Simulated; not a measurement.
Geometry relaxation of Al32As33 (part 1 of 3)

Al32As33 (defect cell, 65 atoms in the cell), computed with DFT, PBEsol, PAW, plane waves.

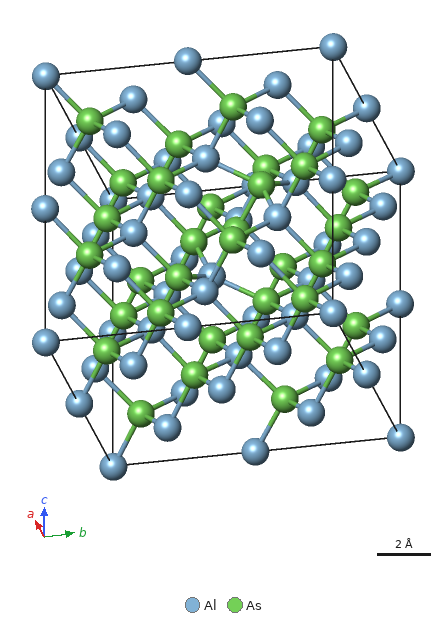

Figure 1. The starting structure (ball-and-stick view of the cell of the calculation, seen at an oblique angle). An atom can appear more than once, as a periodic image.

The input:
```yaml
crystal:
  lattice:
    - [11.348197, 0.000000, 0.000000]
    - [0.000000, 11.348197, 0.000000]
    - [0.000000, 0.000000, 11.348197]
  atoms:
    - { symbol: Al, position: [0.000314, 0.002830, 0.996945] }
    - { symbol: Al, position: [0.997222, 0.999353, 0.500349] }
    - { symbol: Al, position: [0.002120, 0.497180, 0.998845] }
    - { symbol: Al, position: [0.001787, 0.500095, 0.497990] }
    - { symbol: Al, position: [0.497466, 0.000990, 0.001840] }
    - { symbol: Al, position: [0.498651, 0.000828, 0.499932] }
    - { symbol: Al, position: [0.501078, 0.497467, 0.998972] }
    - { symbol: Al, position: [0.453293, 0.451882, 0.452098], spin: 0.2 }
    - { symbol: Al, position: [0.249520, 0.249631, 0.999894] }
    - { symbol: Al, position: [0.250412, 0.248728, 0.500030] }
    - { symbol: Al, position: [0.249794, 0.749405, 0.001928] }
    - { symbol: Al, position: [0.248720, 0.750032, 0.499538] }
    - { symbol: Al, position: [0.747725, 0.248095, 0.001223] }
    - { symbol: Al, position: [0.748292, 0.248915, 0.499080] }
    - { symbol: Al, position: [0.749929, 0.750048, 0.999107] }
    - { symbol: Al, position: [0.750020, 0.749336, 0.502178] }
    - { symbol: Al, position: [0.251149, 0.998532, 0.249240] }
    - { symbol: Al, position: [0.248881, 0.999712, 0.749571] }
    - { symbol: Al, position: [0.247731, 0.496866, 0.246065] }
    - { symbol: Al, position: [0.248148, 0.497064, 0.751189] }
    - { symbol: Al, position: [0.752032, 0.000064, 0.252647] }
    - { symbol: Al, position: [0.750492, 0.997879, 0.753281] }
    - { symbol: Al, position: [0.751504, 0.497244, 0.250973] }
    - { symbol: Al, position: [0.750898, 0.500776, 0.749581] }
    - { symbol: Al, position: [0.998222, 0.250011, 0.248915] }
    - { symbol: Al, position: [0.001594, 0.250759, 0.751013] }
    - { symbol: Al, position: [0.998028, 0.750957, 0.250033] }
    - { symbol: Al, position: [0.001385, 0.747680, 0.748327] }
    - { symbol: Al, position: [0.499283, 0.252824, 0.251711] }
    - { symbol: Al, position: [0.502027, 0.250780, 0.751257] }
    - { symbol: Al, position: [0.496909, 0.750757, 0.249456] }
    - { symbol: Al, position: [0.502002, 0.754868, 0.749353] }
    - { symbol: As, position: [0.126792, 0.128303, 0.123382] }
    - { symbol: As, position: [0.123744, 0.126111, 0.625074] }
    - { symbol: As, position: [0.125565, 0.628452, 0.124060] }
    - { symbol: As, position: [0.123619, 0.622180, 0.623270] }
    - { symbol: As, position: [0.627253, 0.126778, 0.126401] }
    - { symbol: As, position: [0.624499, 0.127612, 0.624581] }
    - { symbol: As, position: [0.623177, 0.624484, 0.125492] }
    - { symbol: As, position: [0.668728, 0.674610, 0.670492], spin: 0.2 }
    - { symbol: As, position: [0.375690, 0.373102, 0.125971] }
    - { symbol: As, position: [0.375807, 0.371080, 0.627413] }
    - { symbol: As, position: [0.373337, 0.877231, 0.127386] }
    - { symbol: As, position: [0.374177, 0.873693, 0.624986] }
    - { symbol: As, position: [0.875399, 0.372960, 0.125771] }
    - { symbol: As, position: [0.874033, 0.373403, 0.623918] }
    - { symbol: As, position: [0.873765, 0.874191, 0.124885] }
    - { symbol: As, position: [0.870206, 0.871842, 0.625063] }
    - { symbol: As, position: [0.373477, 0.126105, 0.376699] }
    - { symbol: As, position: [0.376926, 0.124854, 0.874206] }
    - { symbol: As, position: [0.377712, 0.623381, 0.375018], spin: 0.2 }
    - { symbol: As, position: [0.374314, 0.621996, 0.875654] }
    - { symbol: As, position: [0.872898, 0.124668, 0.371544] }
    - { symbol: As, position: [0.873729, 0.126058, 0.873730] }
    - { symbol: As, position: [0.876486, 0.623719, 0.371960] }
    - { symbol: As, position: [0.875111, 0.624789, 0.872271] }
    - { symbol: As, position: [0.125611, 0.376520, 0.374863] }
    - { symbol: As, position: [0.124279, 0.370184, 0.874141] }
    - { symbol: As, position: [0.124355, 0.876284, 0.373273] }
    - { symbol: As, position: [0.124297, 0.874098, 0.875343] }
    - { symbol: As, position: [0.623016, 0.375819, 0.377207], spin: 0.2 }
    - { symbol: As, position: [0.624902, 0.376686, 0.875918] }
    - { symbol: As, position: [0.624817, 0.876406, 0.372623] }
    - { symbol: As, position: [0.623867, 0.874516, 0.876388] }
    - { symbol: As, position: [0.561902, 0.562224, 0.561335], spin: 0.2 }
  symmetry: { detect: false }
kpoints:
  mp_grid: { grid: [1, 1, 1], shift: [0.25, 0.25, 0.25] }
hamiltonian:
  xc: pbesol
magnetization:
  spin_polarized: true
scf:
  occupations: { method: fermi_dirac, width: 0.01 }
relax:
  f_tol: 0.03
  max_steps: 80
  escape_saddle: false
  adjacent_minimum: "off"
output:
  forces: true
  eigenvalues: true
  populations: true
  write_density: true
  write_potential: true
  elf: true
  volumetric_format: npy
```

Run on 1 × NVIDIA H100 80GB HBM3, 4 threads of AMD EPYC, 41 GiB of memory available, shared host.

Run as:
```bash
dft run in.yaml --threads 4 --pin off --max-ram 38950MiB --runs-dir r --events-out ev --progress --plain --backend cuda --devices 0, --max-vram 37GiB
```

Output:
```
Pseudopotentials: kind: paw
Functional definition: PBEsol
  exchange = pbesol_x
  correlation = pbesol_c
Crystal: 65 atoms, lattice volume = 1461.439 Å³
Basis set: ecut = 420 eV, 28425 PW (Γ), exchange–correlation on 160×160×160 points (8 copies of the dense FFT grid, shifted against one another)
Bands: 361, of which v1, the nominal top of the filled ones, is band 296 counted from 1 (295 counted from 0)
Symmetry: 1 space group operations
k-points: 1
Non-local potential: Al, projectors of the file, l = 0: 2, l = 1: 2, l = 2: 1
Non-local potential: As, projectors of the file, l = 0: 2, l = 1: 2, l = 2: 3, l = 3: 1
PAW form: soft (Blöchl's): semilocal exchange-correlation on the pseudo side does not see the compensation charge
PAW frozen core: Al, regenerated for the run's functional, and the local potential with it (the file was generated under x = pbe(κ = 0.804, μ = 0.2195149727645171), c = pbe(β = 0.06672455060314922))
PAW frozen core: As, regenerated for the run's functional, and the local potential with it (the file was generated under x = pbe(κ = 0.804, μ = 0.2195149727645171), c = pbe(β = 0.06672455060314922))
PAW one-centre angular grid: Al, 110 points (default); XC on 64 Gauss nodes
PAW one-centre angular grid: As, 590 points (default); XC on 64 Gauss nodes
Initial density: superposition of atomic densities (chi_scale 0.1, normalization cell)
Starting moments: Σ|m| = 1 μB on 5 of 65 sites
Initial wavefunctions: pseudopotential atomic-orbital guess
Functional: x = pbesol(κ = 0.804, μ = 0.12345679012345678), c = pbesol(β = 0.046)
SCF iter   1: F=—  HF=-175644.818139 eV  |F-HF|=—  |Δ(HF+E_count)|=         —  Δρ=1.99e-2 (↑1.99e-2 ↓1.96e-2)  dr2=2.96e1  dr2_m=2.16e-1  M=0.940 μB ∫|m|=0.978 μB  β_m=0.30  ethr=3.10e-3  ⟨swp⟩=6.0  Hψ=2729  notcnv=0  defer=20
preconditioner: auto → Resta (q_TF=auto, 2.346 Å⁻¹)  ε∞=4.3  [insulator: Δε(μ)=0.038 eV  Ē_g=8.641 eV  σ=0.010 eV  W_gap=0.73  n_scr=304 (ndim 8)  ℏωp=15.7 eV  f_vac=0.000  D(μ)=25.95/eV (n_scr^D=146)  ε∞_Penn≈4.3]
spin=Collinear: Resta preconditioning applied to the charge; magnetization (m = ρ↑ − ρ↓) channel mixes plain (no charge-response kernel on spin).
SCF iter   2: F=—  HF=-175640.596878 eV  |F-HF|=—  |Δ(HF+E_count)|=    4.22e0  Δρ=1.46e-2 (↑1.46e-2 ↓1.44e-2)  dr2=1.51e1  dr2_m=1.08e-1  M=0.999 μB ∫|m|=1.027 μB  β_m=0.30  ethr=3.10e-3  ⟨swp⟩=2.0  Hψ=838  notcnv=0  defer=114
preconditioner: auto → Kerker (q_TF=auto, 2.346 Å⁻¹)  [metal: Δε(μ)=0.018 eV  Ē_g=8.538 eV  σ=0.010 eV  W_gap=0.42  n_scr=304 (ndim 8)  ℏωp=15.7 eV  f_vac=0.000  D(μ)=41.10/eV (n_scr^D=256)]
spin=Collinear: Kerker preconditioning applied to the charge; magnetization (m = ρ↑ − ρ↓) channel mixes plain (no charge-response kernel on spin).
SCF iter   3: F=—  HF=-175636.392475 eV  |F-HF|=—  |Δ(HF+E_count)|=    4.20e0  Δρ=4.66e-3 (↑3.96e-3 ↓4.66e-3)  dr2=1.25e0  dr2_m=6.37e-2  M=1.011 μB ∫|m|=1.072 μB  β_m=0.30  ethr=2.56e-3  ⟨swp⟩=3.5  Hψ=877  notcnv=0  defer=120
SCF iter   4: F=—  HF=-175636.259942 eV  |F-HF|=—  |Δ(HF+E_count)|=   1.33e-1  Δρ=2.58e-3 (↑2.40e-3 ↓2.58e-3)  dr2=3.88e-1  dr2_m=2.82e-2  M=1.000 μB ∫|m|=1.037 μB  β_m=0.30  ethr=2.12e-4  ⟨swp⟩=2.0  Hψ=1107  notcnv=0  defer=120
SCF iter   5: F=—  HF=-175636.280919 eV  |F-HF|=—  |Δ(HF+E_count)|=   2.10e-2  Δρ=1.73e-3 (↑1.32e-3 ↓1.73e-3)  dr2=1.10e-1  dr2_m=1.66e-2  M=1.000 μB ∫|m|=1.042 μB  β_m=0.30  ethr=6.56e-5  ⟨swp⟩=2.0  Hψ=842  notcnv=0  defer=120
SCF iter   6: F=—  HF=-175636.272630 eV  |F-HF|=—  |Δ(HF+E_count)|=   8.29e-3  Δρ=1.20e-3 (↑9.98e-4 ↓1.20e-3)  dr2=7.29e-2  dr2_m=8.19e-3  M=1.000 μB ∫|m|=1.047 μB  β_m=0.30  ethr=1.86e-5  ⟨swp⟩=2.0  Hψ=1073  notcnv=0  defer=120
SCF iter   7: F=—  HF=-175636.284884 eV  |F-HF|=—  |Δ(HF+E_count)|=   1.23e-2  Δρ=1.44e-3 (↑6.94e-4 ↓1.44e-3)  dr2=6.17e-2  dr2_m=7.93e-3  M=1.000 μB ∫|m|=1.056 μB  β_m=0.30  ethr=1.23e-5  ⟨swp⟩=3.0  Hψ=1202  notcnv=0  defer=120
SCF iter   8: F=—  HF=-175636.286543 eV  |F-HF|=—  |Δ(HF+E_count)|=   1.66e-3  Δρ=1.38e-3 (↑5.76e-4 ↓1.38e-3)  dr2=6.50e-2  dr2_m=5.91e-3  M=1.000 μB ∫|m|=1.068 μB  β_m=0.30  ethr=1.04e-5  ⟨swp⟩=1.5  Hψ=736  notcnv=0  defer=120
SCF iter   9: F=—  HF=-175636.282674 eV  |F-HF|=—  |Δ(HF+E_count)|=   3.87e-3  Δρ=7.71e-4 (↑4.72e-4 ↓7.71e-4)  dr2=2.63e-2  dr2_m=2.15e-3  M=1.000 μB ∫|m|=1.064 μB  β_m=0.30  ethr=1.04e-5  ⟨swp⟩=1.5  Hψ=853  notcnv=0  defer=120
SCF iter  10: F=—  HF=-175636.280317 eV  |F-HF|=—  |Δ(HF+E_count)|=   2.36e-3  Δρ=2.65e-4 (↑2.50e-4 ↓2.65e-4)  dr2=3.00e-3  dr2_m=5.69e-4  M=1.000 μB ∫|m|=1.060 μB  β_m=0.30  ethr=4.46e-6  ⟨swp⟩=2.0  Hψ=1164  notcnv=0  defer=120
Mixer restart at iter 10: flushing history
spin-set hold released at iteration 10 (site moments contracting): the magnetisation degrees of freedom join the quasi-Newton model from the next iteration; the mixer history was flushed
SCF iter  11: F=—  HF=-175636.278601 eV  |F-HF|=—  |Δ(HF+E_count)|=   1.72e-3  Δρ=2.12e-4 (↑1.84e-4 ↓2.12e-4)  dr2=2.43e-3  dr2_m=3.32e-4  M=1.000 μB ∫|m|=1.062 μB  β_m=0.56  ethr=5.07e-7  ⟨swp⟩=2.0  Hψ=1044  notcnv=0  defer=120
SCF iter  12: F=—  HF=-175636.278734 eV  |F-HF|=—  |Δ(HF+E_count)|=   1.33e-4  Δρ=1.81e-4 (↑5.83e-5 ↓1.81e-4)  dr2=1.79e-3  dr2_m=1.26e-4  M=1.000 μB ∫|m|=1.068 μB  β_m=0.78  ethr=4.11e-7  ⟨swp⟩=2.0  Hψ=1001  notcnv=0  defer=120
SCF iter  13: F=—  HF=-175636.278833 eV  |F-HF|=—  |Δ(HF+E_count)|=   9.93e-5  Δρ=1.89e-4 (↑3.52e-5 ↓1.89e-4)  dr2=1.69e-3  dr2_m=1.21e-4  M=1.000 μB ∫|m|=1.070 μB  β_m=0.44  ethr=3.02e-7  ⟨swp⟩=2.0  Hψ=864  notcnv=0  defer=120
SCF iter  14: F=—  HF=-175636.278875 eV  |F-HF|=—  |Δ(HF+E_count)|=   4.20e-5  Δρ=1.43e-4 (↑3.02e-5 ↓1.43e-4)  dr2=1.12e-3  dr2_m=6.78e-5  M=1.000 μB ∫|m|=1.071 μB  β_m=0.91  ethr=2.86e-7  ⟨swp⟩=2.5  Hψ=1033  notcnv=0  defer=120
SCF iter  15: F=—  HF=-175636.278776 eV  |F-HF|=—  |Δ(HF+E_count)|=   9.92e-5  Δρ=2.83e-5 (↑1.69e-5 ↓2.83e-5)  dr2=9.36e-5  dr2_m=2.71e-6  M=1.000 μB ∫|m|=1.074 μB  β_m=0.90  ethr=1.90e-7  ⟨swp⟩=2.5  Hψ=1309  notcnv=0  defer=120
SCF iter  16: F=—  HF=-175636.278772 eV  |F-HF|=—  |Δ(HF+E_count)|=   3.75e-6  Δρ=5.08e-5 (↑9.58e-6 ↓5.08e-5)  dr2=8.85e-5  dr2_m=8.75e-6  M=1.000 μB ∫|m|=1.074 μB  β_m=0.89  ethr=1.58e-8  ⟨swp⟩=2.0  Hψ=1194  notcnv=0  defer=120
SCF iter  17: F=—  HF=-175636.278780 eV  |F-HF|=—  |Δ(HF+E_count)|=   8.18e-6  Δρ=4.06e-5 (↑6.04e-6 ↓4.06e-5)  dr2=5.83e-5  dr2_m=5.60e-6  M=1.000 μB ∫|m|=1.074 μB  β_m=0.95  ethr=1.50e-8  ⟨swp⟩=2.5  Hψ=1175  notcnv=0  defer=120
SCF iter  18: F=—  HF=-175636.278790 eV  |F-HF|=—  |Δ(HF+E_count)|=   9.54e-6  Δρ=1.66e-5 (↑3.37e-6 ↓1.66e-5)  dr2=1.08e-5  dr2_m=9.18e-7  M=1.000 μB ∫|m|=1.073 μB  β_m=0.97  ethr=3.81e-9  ⟨swp⟩=20.0  Hψ=7711  notcnv=0
SCF iter  19: F=—  HF=-175636.278790 eV  |F-HF|=—  |Δ(HF+E_count)|=   6.84e-7  Δρ=7.93e-6 (↑1.52e-6 ↓7.93e-6)  dr2=1.21e-6  dr2_m=2.21e-7  M=1.000 μB ∫|m|=1.073 μB  β_m=0.99  ethr=1.82e-9  ⟨swp⟩=11.5  Hψ=6136  notcnv=0
SCF iter  20: F=—  HF=-175636.278791 eV  |F-HF|=—  |Δ(HF+E_count)|=   2.40e-7  Δρ=8.48e-6 (↑9.28e-7 ↓8.48e-6)  dr2=1.45e-6  dr2_m=2.54e-7  M=1.000 μB ∫|m|=1.073 μB  β_m=0.99  ethr=2.04e-10  ⟨swp⟩=8.5  Hψ=5307  notcnv=0
relax step   1: F+E_penalty+E_count = -175636.27879100 eV  Δ(F+E_penalty+E_count) = +0.000e0 eV  max|allowed force component| = 2.269e0 eV/Å  Δτ_max = 0.0000 Å  (23 SCF iters, dr2 threshold 2.25e-5 eV, accepted)
Initial density: handed on by an earlier stage of this run
Starting moments: Σ|m| = 1 μB on 5 of 65 sites; this step starts from the density that it was given
Initial wavefunctions: those handed on with the density
preconditioner: auto → Resta (q_TF=auto, 2.346 Å⁻¹)  ε∞=4.6  [insulator: Δε(μ)=0.099 eV  Ē_g=8.328 eV  σ=0.010 eV  W_gap=0.99  n_scr=304 (ndim 8)  ℏωp=15.7 eV  f_vac=0.001  D(μ)=1.42/eV (n_scr^D=0)  ε∞_Penn≈4.6]
spin=Collinear: Resta preconditioning applied to the charge; magnetization (m = ρ↑ − ρ↓) channel mixes plain (no charge-response kernel on spin).
relax step   2: F+E_penalty+E_count = -175637.95227342 eV  Δ(F+E_penalty+E_count) = -1.673e0 eV  max|allowed force component| = 1.020e0 eV/Å  Δτ_max = 0.1946 Å  (6 SCF iters, dr2 threshold 1.00e-4 eV, accepted)
preconditioner: auto → Resta (q_TF=auto, 2.346 Å⁻¹)  ε∞=4.6  [insulator: Δε(μ)=0.251 eV  Ē_g=8.324 eV  σ=0.010 eV  W_gap=1.00  n_scr=304 (ndim 8)  ℏωp=15.7 eV  f_vac=0.001  D(μ)=0.00/eV (n_scr^D=0)  ε∞_Penn≈4.6]
spin=Collinear: Resta preconditioning applied to the charge; magnetization (m = ρ↑ − ρ↓) channel mixes plain (no charge-response kernel on spin).
relax step   3: F+E_penalty+E_count = -175638.46060155 eV  Δ(F+E_penalty+E_count) = -5.083e-1 eV  max|allowed force component| = 1.190e0 eV/Å  Δτ_max = 0.1972 Å  (6 SCF iters, dr2 threshold 6.50e-5 eV, accepted)
preconditioner: auto → Resta (q_TF=auto, 2.346 Å⁻¹)  ε∞=4.6  [insulator: Δε(μ)=0.230 eV  Ē_g=8.325 eV  σ=0.010 eV  W_gap=1.00  n_scr=304 (ndim 8)  ℏωp=15.7 eV  f_vac=0.002  D(μ)=0.00/eV (n_scr^D=0)  ε∞_Penn≈4.6]
spin=Collinear: Resta preconditioning applied to the charge; magnetization (m = ρ↑ − ρ↓) channel mixes plain (no charge-response kernel on spin).
relax step   4: F+E_penalty+E_count = -175638.82991553 eV  Δ(F+E_penalty+E_count) = -3.693e-1 eV  max|allowed force component| = 1.198e0 eV/Å  Δτ_max = 0.1951 Å  (6 SCF iters, dr2 threshold 1.00e-4 eV, accepted)
preconditioner: auto → Resta (q_TF=auto, 2.346 Å⁻¹)  ε∞=4.5  [insulator: Δε(μ)=0.166 eV  Ē_g=8.332 eV  σ=0.010 eV  W_gap=1.00  n_scr=304 (ndim 8)  ℏωp=15.7 eV  f_vac=0.003  D(μ)=0.05/eV (n_scr^D=0)  ε∞_Penn≈4.5]
spin=Collinear: Resta preconditioning applied to the charge; magnetization (m = ρ↑ − ρ↓) channel mixes plain (no charge-response kernel on spin).
```

The PBEsol relaxation behind this (65 atoms in its input) took 55 s on one NVIDIA H100 GPU, with 4 threads of AMD EPYC 7R13. The machine was shared, and the program was a development build.
